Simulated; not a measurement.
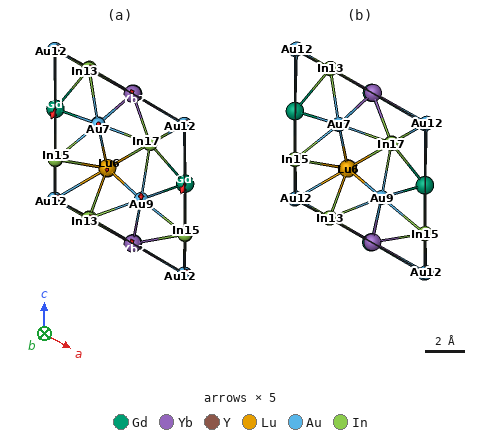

The structure of solid Yb2Gd2YLuIn6Au6 (a generated structure, set up in P1) before (left) and after (right) a relaxation, at one scale. The red arrows give the displacements (the part carried along by the change of the cell is left out), magnified 5 times.

The picture is a ball-and-stick view of the cell of the calculation, reduced to other axes, seen along the b axis. Lengths and directions refer to the drawn axes.

These are results of DFT PBEsol, scalar-relativistic, plane waves, PAW, not measurements. Settings: plane-wave cutoff 420 eV; k-point mesh 4 × 3 × 3; occupations gaussian; smearing width 0.05 eV; collinear spin; cell and atoms relaxed; force threshold 0.03 eV/Å; at most 45 steps.

> Summarise the run.

The run was cut off at its time limit before the relaxation converged, so the last structure is only a point on the way. A Gd atom moves most relative to the cell: 0.14 Å roughly along [−1 −1 −2]. Largest moves by element: Gd 0.14 Å, Au 0.12 Å, Y 0.10 Å, In 0.09 Å, Yb 0.06 Å, Lu 0.05 Å. The drawn cell changes as follows: a 7.679 → 7.674 Å (−0.1 %), b 7.835 → 7.789 Å (−0.6 %), c 7.679 → 7.663 Å (−0.2 %), β 120.0° → 119.5°; the volume changes by −0.3 %. Near-neighbour distances that change, for instance: In–Y 3.280 → 3.453 Å, Au–Gd 3.053 → 3.195 Å, Au–Gd 3.118 → 2.982 Å, Gd–In 3.268 → 3.143 Å. After 1 geometry step the energy has fallen by 3.9 meV per atom. Largest force component: 0.45 eV/Å at the start, 0.43 eV/Å at the end. Pressure: 0.01 GPa at the start and 0.24 GPa at the end. The run took 9 min on 8 threads of Arm Neoverse V1 (shared host), peak memory 4.3 GiB.

Limits of the set-up: 4f states are treated without a Hubbard U.
